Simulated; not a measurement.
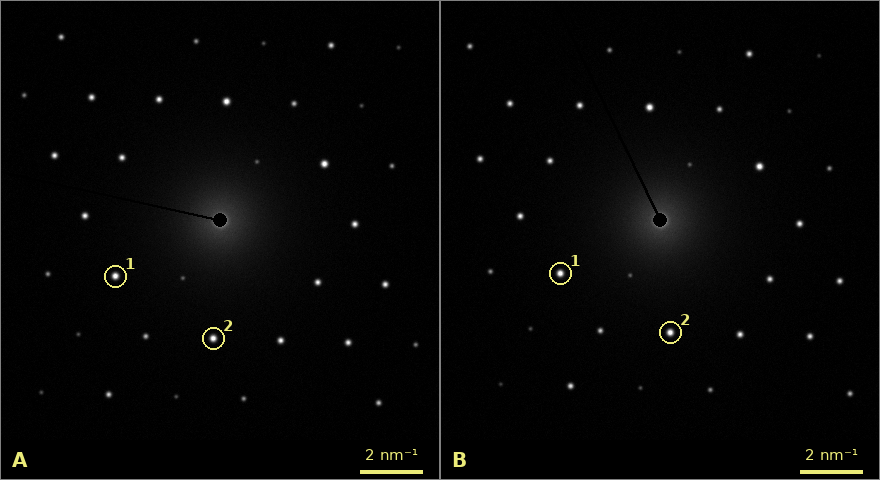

Kinematic electron diffraction patterns (200 kV, B = 0.5 Å², same scale) along [111] of the run's own cell, for the start and the end of one relaxation of NbSb4 with DFT, PAW plane waves, r2scan. k mesh 6×6×5. The start is a generated model structure, and the relaxation ends in the nearest stationary point of its symmetry, not necessarily the ground state. Spot 1 is -1 2 -1 and spot 2 is -2 1 1 in both.

Start structure:

```
CELL_PARAMETERS angstrom
6.29235 0.00000 0.00000
0.00000 6.29235 0.00000
0.00000 0.00000 6.57666
ATOMIC_POSITIONS crystal
Nb 0.00000 0.00000 0.23500
Nb 0.00000 0.00000 0.73500
Sb 0.14400 0.32780 0.00000
Sb 0.67220 0.14400 0.00000
Sb 0.85600 0.67220 0.00000
Sb 0.32780 0.85600 0.00000
Sb 0.85600 0.32780 0.50000
Sb 0.32780 0.14400 0.50000
Sb 0.14400 0.67220 0.50000
Sb 0.67220 0.85600 0.50000
```

Which pattern belongs to the start structure, and which to the relaxed one?

Answer. A is the start: its cell gives d(1) = 2.587 Å, d(2) = 2.587 Å and an angle of 58.6°. B is the relaxed structure, with d(1) = 2.714 Å (+4.9 %), d(2) = 2.714 Å (+4.9 %) and 67.0°.

What did the relaxation do to the structure and the energy?

Answer. The volume changed by +4.2 % to 27.14 Å³ an atom; with the mean shift removed, the atoms moved by up to 0.08 Å relative to the cell; the space group went from P4cc (No. 103) to P4/mcc (No. 124); the free energy fell by 160 meV an atom. Relaxed cell: a = 6.906 Å, b = 6.906 Å, c = 5.691 Å, α = 90.00°, β = 90.00°, γ = 90.00°.

The run behind this (10 atoms in its input) took 20 min (wall time) on 2 threads of Arm Neoverse V1, with a peak memory of 1.4 GiB. Command: `dft run input.yaml --threads 2 --pin off --max-ram 2560MiB --backend cpu --events-out ev --progress --plain --runs-dir out`. The host was shared, and the program was a development build.
